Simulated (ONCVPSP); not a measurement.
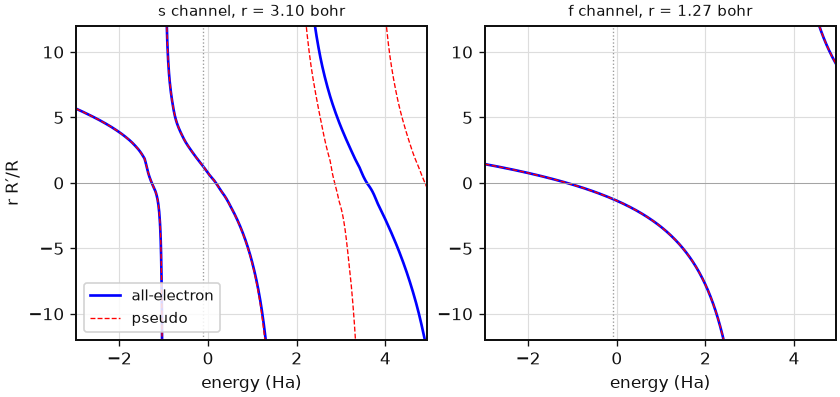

Logarithmic derivatives r R′/R at the test radius against energy, all-electron atom (solid) and pseudo-atom (dashed). Here R(r) is the radial function. The dotted line marks the reference energy of the channel.

ONCVPSP 4.0.1 input (lines: element, Z, core and valence counts, functional; n l f; lmax; l rc ep ncon nbas qcut; lloc lpopt rc5 dvloc0; l nproj debl; icmod fcfact rcfact), LDA (Perdew-Wang 92), non-relativistic:

```
  Ac 89.00   13    4  -001012      upf
    1    0    2.00
    2    0    2.00
    2    1    6.00
    3    0    2.00
    3    1    6.00
    3    2   10.00
    4    0    2.00
    4    1    6.00
    4    2   10.00
    4    3   14.00
    5    0    2.00
    5    1    6.00
    5    2   10.00
    5    3    1.00
    6    0    2.00
    6    1    6.00
    7    0    2.00
    3
    0    3.05    0.00    5    9    3.60
    1    2.70    0.00    4    8    5.30
    2    2.75    0.39    3    7    3.80
    3    1.25    0.00    4    8    8.50
    4    2    1.00    0.00
    0    2    1.90
    1    2    1.80
    2    1    3.00
    3    3    2.80
    0    0.00    0.00
```

In the d channel the program set the typed energies aside and used 0.050 Ha.

**Where do the curves cross zero?**

s: all-electron -1.3, 0.2 and 3.6 Ha, pseudo -1.3, 0.2, 2.9 and 4.9 Ha; f: all-electron -1.1 Ha, pseudo -1.1 Ha.

**List the energies at which the logarithmic derivative diverges.**

s: all-electron at -1.0 and 1.8 Ha, pseudo at -1.0, 1.7 and 3.6 Ha; f: all-electron at 3.4 Ha, pseudo at 3.4 Ha.

The potential isn't sound: its ghost test gives GHOST(-) flagged for s at -145.0 eV, p at -19.6 eV, d at -4.4 eV; no localised positive-energy state flagged (flags above 300 eV left out).

The ONCVPSP run behind this took 7.5 s (wall time) on one thread (processor not recorded).
